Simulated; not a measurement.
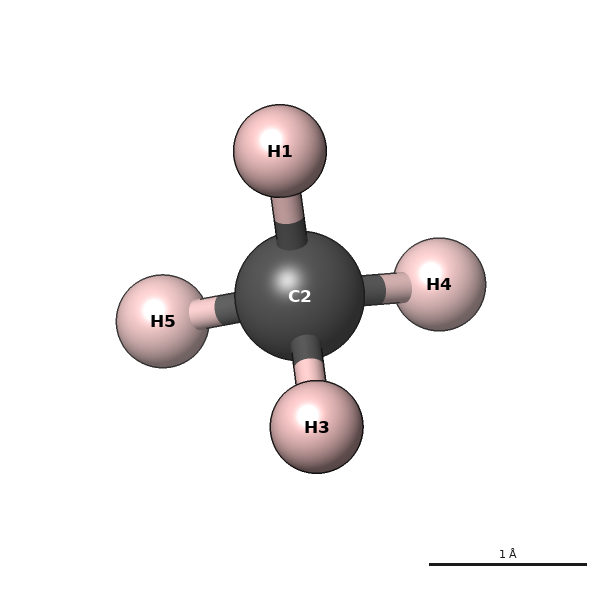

Numbered structure. The computed structure is the end point of a PBE0-D4/def2-TZVP optimisation.

How are the neighbours of atom 2 arranged?

C2 has 4 neighbours (H1 at 1.09, H3 at 1.09, H4 at 1.09, H5 at 1.09 Å); the arrangement is tetrahedral.

Run time: the PBE0-D4/def2-TZVP relaxation behind this (5 atoms in its input) took 0.92 s (wall time) on 4 threads of virtual AMD Turin. The host was shared, and the program was a development build.
